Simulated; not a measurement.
# Electron bands of F-CC-F chair 4 layers in an electric field

F-CC-F chair 4 layers, with a = 2.598 Å in the plane. Computed with PBE (a plane-wave cutoff of 420 eV and 24 × 24 × 1 k-points). The field stands at right angles to the layer. Each panel has its zero at its own valence-band top.

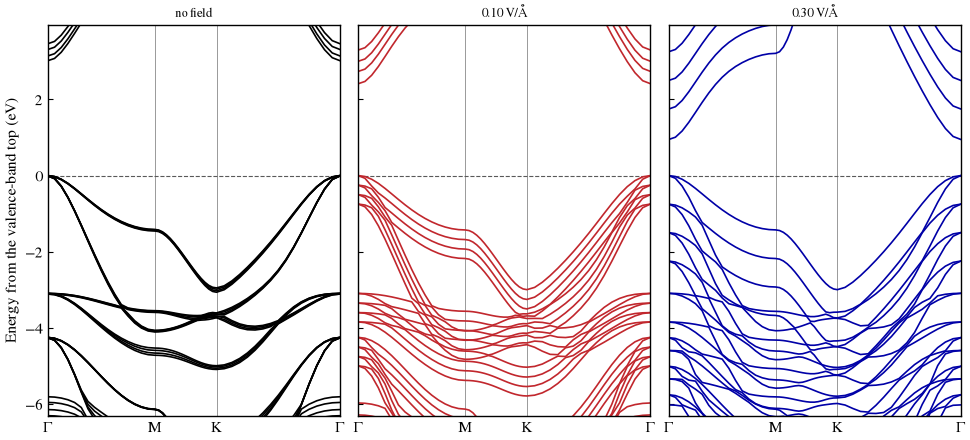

| field | gap on the path (eV) | smallest vertical gap (eV) | valence top | conduction bottom |
| --- | --- | --- | --- | --- |
| no field | 3.02 | 3.02 | Γ | Γ |
| 0.10 V/Å | 2.41 | 2.41 | Γ | Γ |
| 0.30 V/Å | 0.95 | 0.95 | Γ | Γ |

The gap on this path is largest with no field, 3.02 eV, and smallest with 0.30 V/Å, 0.95 eV. PBE as a rule gives too small a gap, so the measured one is probably larger.

Run times and hardware (PBE-D3(BJ), CF, 16 atoms, k-mesh 24×24×1, cutoff 420 eV), all on 4 threads of Intel Xeon Platinum 8375C at 2.90GHz (Ice Lake), shared host:

| run | runs | wall time |
| --- | --- | --- |
| SCF, bands and DOS | 1 | 34 s |
| SCF and bands | 2 | 30 to 36 s each |
